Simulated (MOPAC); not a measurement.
**[CF3]+ (SMILES F[C+](F)F): AM1**

Aim: the adiabatic ionisation energy of [CF3]+ at AM1, from 2 runs. 

The calculation is run with MOPAC 23.2.5.

11 further runs of the same task are left out: 2 that didn't finish, 9 set aside as unsound or not needed.

## Step 1: Starting point

[CF3]+: 4 atoms, total charge +1, spin state singlet. SMILES: `F[C+](F)F`. All atoms were displaced at random from a relaxed shape. The run starts from this shape.

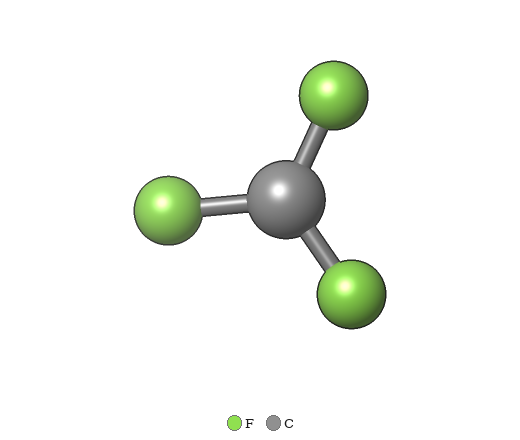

The structure, seen from a chosen angle (fluorine green, carbon grey).

## Step 2: A geometry optimisation at AM1

input.mop

```
CHARGE=1 MULLIK SINGLET EF DISP PRECISE GNORM=0.01 CYCLES=300 AM1 THREADS=1 AUX(PRECISION=6)
CF3

F      0.710091 1    -0.121097 1     1.014053 1
C     -0.005242 1     0.001083 1    -0.007351 1
F     -0.603923 1    -0.964668 1    -0.440300 1
F     -0.099313 1     1.073366 1    -0.550043 1
```

The run is started by

```console
mopac input.mop
```

input.out:

```text
MOPAC v23.2.5
AM1 CALCULATION RESULTS
[...]
 *  GNORM      - EXIT WHEN GRADIENT NORM DROPS BELOW 0.010
[...]
           Empirical Formula: C F3  =     4 atoms
      MOLECULAR POINT GROUP   :   Cs
[...]
 CYCLE:     1 TIME:   0.000 TIME LEFT:  2.00D  GRAD.:   260.053 HEAT:  96.73339
[...]
 CYCLE:    12 TIME:   0.000 TIME LEFT:  2.00D  GRAD.:     0.007 HEAT:  82.06488
[...]
     SCF FIELD WAS ACHIEVED
[...]
                              SUM =         82.06488 KCAL/MOL = FINAL HEAT OF FORMATION
          TOTAL ENERGY            =      -1573.99681 EV
          ELECTRONIC ENERGY       =      -3227.97806 EV
          CORE-CORE REPULSION     =       1653.98125 EV
          COSMO AREA              =         77.99 SQUARE ANGSTROMS
          COSMO VOLUME            =         58.86 CUBIC ANGSTROMS
          GRADIENT NORM           =          0.00674          =       0.00337 PER ATOM
          IONIZATION POTENTIAL    =         23.863182 EV
          HOMO LUMO ENERGIES (EV) =        -23.863 -9.234
          NO. OF FILLED LEVELS    =         12
          MOLECULAR WEIGHT        =         69.0062         POINT GROUP:  D3h
[...]
                             CARTESIAN COORDINATES
   1    F        0.740510785    -0.127396318     1.057584273
   2    C        0.000722762    -0.003038389     0.004703389
   3    F       -0.636972968    -1.026300548    -0.461766359
   4    F       -0.101425501     1.144574852    -0.581692563
           Empirical Formula: C F3  =     4 atoms
      MOLECULAR POINT GROUP   :   D3h
[...]
              NET ATOMIC CHARGES AND DIPOLE CONTRIBUTIONS
  ATOM NO.   TYPE          CHARGE      No. of ELECS.   s-Pop       p-Pop
    1          F           0.095062        6.9049     1.90806     4.99687
    2          C           0.714822        3.2852     1.15984     2.12534
    3          F           0.095056        6.9049     1.90806     4.99688
    4          F           0.095060        6.9049     1.90806     4.99688
 DIPOLE           X         Y         Z       TOTAL
 POINT-CHG.     0.000     0.000     0.000     0.000
 HYBRID         0.000     0.000    -0.000     0.000
 SUM            0.000     0.000    -0.000     0.000
[...]
 * JOB ENDED NORMALLY *
[...]
```

It took 0.06 s on 1 thread of Arm Neoverse N1, shared host.

Step by step:

| step | energy from the first frame kept (eV) | largest force (eV/Å) |
| --- | --- | --- |
| 0 | 0.0000 | 7.5225 |
| 1 | -0.3032 | 5.1364 |
| 2 | -0.3911 | 4.8215 |
| 3 | -0.5911 | 1.9775 |
| 4 | -0.6151 | 1.7402 |
| 5 | -0.6231 | 1.2266 |
| 6 | -0.6313 | 0.7338 |
| 7 | -0.6359 | 0.1721 |
| 8 | -0.6361 | 0.0246 |
| 9 | -0.6361 | 0.0019 |
| 10 | -0.6361 | 0.0004 |
| 11 | -0.6361 | 0.0002 |

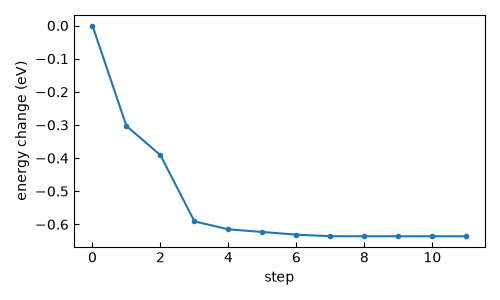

Energy along the run.

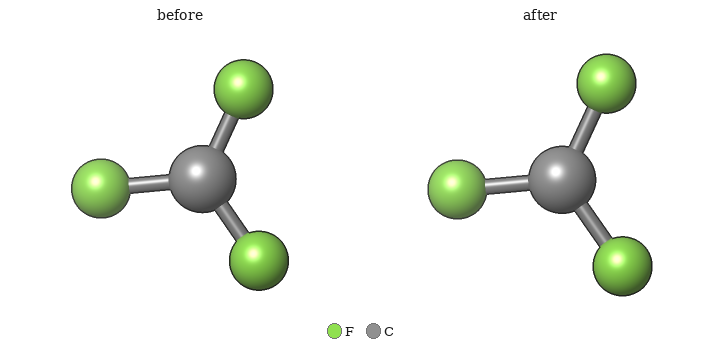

Before and after, at one scale.

After the run. Bond lengths: F1–C2 1.293 Å, C2–F3 1.293 Å, C2–F4 1.293 Å. Angles: F1–C2–F3 120.0°, F1–C2–F4 120.0°, F3–C2–F4 120.0°.

## Step 3: Doublet [CF3]2+: a geometry optimisation at AM1

run.mop

```
am1 cycles=300 disp gnorm=0.05 charge=2 threads=1 aux(precision=6)


F      0.740511 1    -0.127396 1     1.057584 1
C      0.000723 1    -0.003038 1     0.004703 1
F     -0.636973 1    -1.026301 1    -0.461766 1
F     -0.101426 1     1.144575 1    -0.581693 1
```

The run is started by

```console
mopac run.mop
```

run.out:

```text
MOPAC v23.2.5
AM1 CALCULATION RESULTS
[...]
 *  GNORM      - EXIT WHEN GRADIENT NORM DROPS BELOW 0.050
[...]
           Empirical Formula: C F3  =     4 atoms
      MOLECULAR POINT GROUP   :   D3h
[...]
 CYCLE:     1 TIME:   0.004 TIME LEFT:  2.00D  GRAD.:    45.406 HEAT:  634.5309
[...]
 CYCLE:    13 TIME:   0.000 TIME LEFT:  2.00D  GRAD.:     0.043 HEAT:  598.0762
[...]
     SCF FIELD WAS ACHIEVED
[...]
                              SUM =        598.07616 KCAL/MOL = FINAL HEAT OF FORMATION
          TOTAL ENERGY            =      -1551.62044 EV
          ELECTRONIC ENERGY       =      -3173.28617 EV
          CORE-CORE REPULSION     =       1621.66572 EV
          COSMO AREA              =         78.44 SQUARE ANGSTROMS
          COSMO VOLUME            =         59.36 CUBIC ANGSTROMS
          GRADIENT NORM           =          0.04347          =       0.02174 PER ATOM
          IONIZATION POTENTIAL    =         31.377271 EV
          ALPHA SOMO LUMO (EV)    =        -31.377-17.253
          BETA  SOMO LUMO (EV)    =        -31.389-20.272
          NO. OF ALPHA ELECTRONS  =         12
          NO. OF BETA  ELECTRONS  =         11
          MOLECULAR WEIGHT        =         69.0062         POINT GROUP:  C2v
[...]
                             CARTESIAN COORDINATES
   1    F        0.762973902    -0.091389513     1.074307183
   2    C        0.009967115    -0.105878620     0.057490611
   3    F       -0.663000687    -1.021985582    -0.498499631
   4    F       -0.105211368     1.186023427    -0.603654882
           Empirical Formula: C F3  =     4 atoms
      MOLECULAR POINT GROUP   :   C2v
[...]
              NET ATOMIC CHARGES AND DIPOLE CONTRIBUTIONS
  ATOM NO.   TYPE          CHARGE      No. of ELECS.   s-Pop       p-Pop
    1          F           0.304247        6.6958     1.90463     4.79112
    2          C           0.777287        3.2227     1.18272     2.04000
    3          F           0.304111        6.6959     1.90465     4.79124
    4          F           0.614355        6.3856     1.95015     4.43550
 DIPOLE           X         Y         Z       TOTAL
 POINT-CHG.    -0.130     1.463    -0.747     1.648
 HYBRID        -0.012     0.133    -0.068     0.150
 SUM           -0.141     1.596    -0.815     1.798
[...]
                    (S**2)  =    0.753859
[...]
 * JOB ENDED NORMALLY *
[...]
```

Run time: 0.06 s. Hardware: 1 thread of Arm Neoverse N1, shared host.

Steps, from the record of the run:

| step | energy from the first frame kept (eV) | largest force (eV/Å) |
| --- | --- | --- |
| 0 | 0.0000 | 1.1394 |
| 1 | -1.0143 | 7.1488 |
| 2 | -1.2789 | 3.8811 |
| 3 | -1.4309 | 3.4050 |
| 4 | -1.5766 | 0.2758 |
| 5 | -1.5801 | 0.1213 |
| 6 | -1.5803 | 0.1866 |
| 7 | -1.5807 | 0.0449 |
| 8 | -1.5808 | 0.0130 |
| 9 | -1.5808 | 0.0036 |
| 10 | -1.5808 | 0.0031 |
| 11 | -1.5808 | 0.0014 |
| 12 | -1.5808 | 0.0013 |

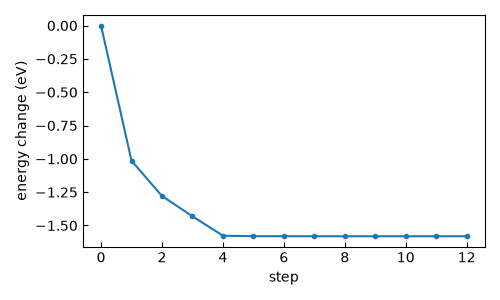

Energy along the run.

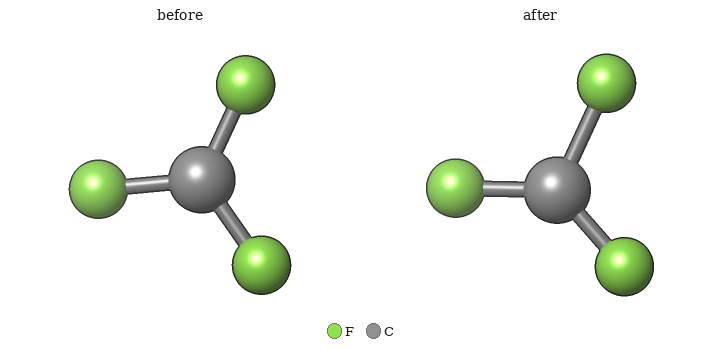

Before and after, at one scale.

After the run. Bond lengths: F1–C2 1.265 Å, C2–F3 1.265 Å, C2–F4 1.456 Å. Angles: F1–C2–F3 132.7°, F1–C2–F4 113.7°, F3–C2–F4 113.6°.

## Step 4: Outcome

Level: AM1.

| quantity | value |
| --- | --- |
| run 1, AM1: total energy at the end | -57.84332 Eh |
| run 1, AM1: HOMO energy | -23.86 eV |
| run 1, AM1: LUMO energy | -9.23 eV |
| run 1, AM1: HOMO–LUMO gap | 14.63 eV |
| run 1, AM1: heat of formation | 82.1 kcal/mol |
| doublet [CF3]2+: total energy at the end | -57.02100 Eh |
| doublet [CF3]2+: HOMO energy (over α and β) | -31.38 eV |
| doublet [CF3]2+: heat of formation | 598.1 kcal/mol |
| doublet [CF3]2+: ⟨S²⟩ | 0.754 |
| adiabatic ionisation energy (to the doublet dication, no zero-point term) | 22.376 eV |

What this shows: The adiabatic ionisation energy (to the doublet dication, no zero-point term) is 22.38 eV (2159 kJ/mol). The optimisation (run 1, AM1) took 11 steps and changed the energy by -0.636 eV. Mulliken charges (run 1, AM1) run from +0.07 on F1 to +0.80 on C2. The optimisation (doublet [CF3]2+) took 12 steps and changed the energy by -1.581 eV.
